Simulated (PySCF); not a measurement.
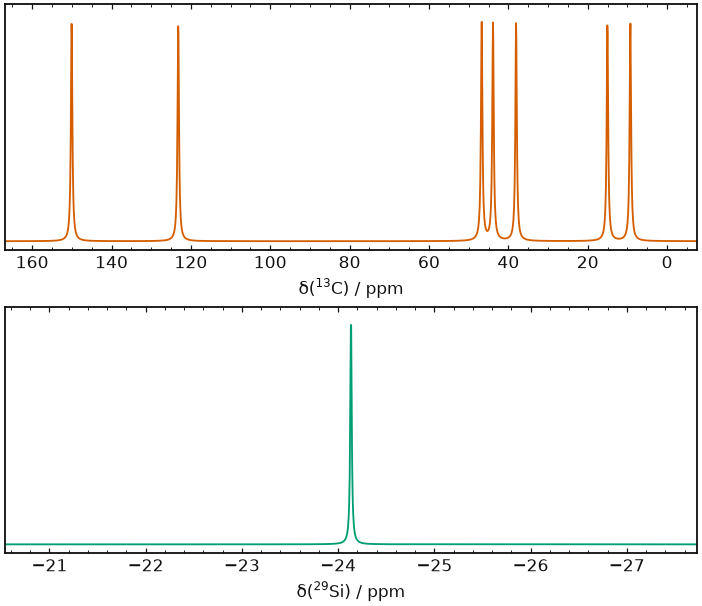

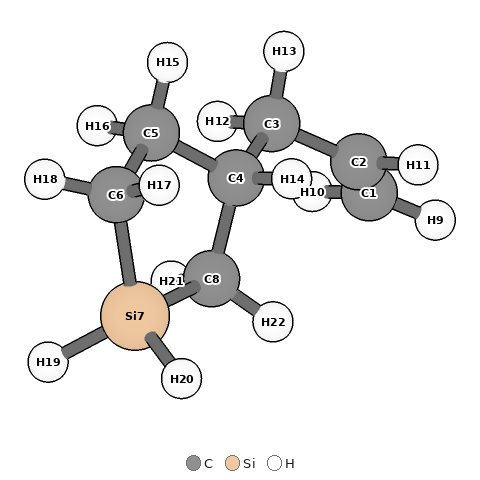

Spectrum and numbered structure of C₇H₁₄Si, SMILES C=CC[C@H]1CC[SiH2]C1. GIAO shifts, PBE0/pcSseg-1 (IEF-PCM benzene) in PySCF 2.14.0, at a PBE0-D3(BJ)/def2-SVP geometry (no frequency check), against TMS for ¹³C and TMS for ²⁹Si computed at the same level. fully decoupled, line heights follow the number of nuclei, widths are arbitrary (no quadrupolar broadening); values of one conformer, averaged over methyl-type rotors and exact or near symmetry; other conformers aren't averaged in.

Question: Which ¹³C nuclei are the least shielded, and which the most?

Answer: Least shielded: C2 at 150.0 ppm. Most shielded: C6 at 9.3 ppm.

Question: Where does the ²⁹Si line lie?

Answer: At −24.1 ppm (Si7).

Run time: the PBE0/pcSseg-1 NMR shielding run behind this (22 atoms in its input) needed 34 s (wall time) on one thread of Arm Neoverse V2, with a peak memory of 1.2 GiB. The host was shared with other jobs.
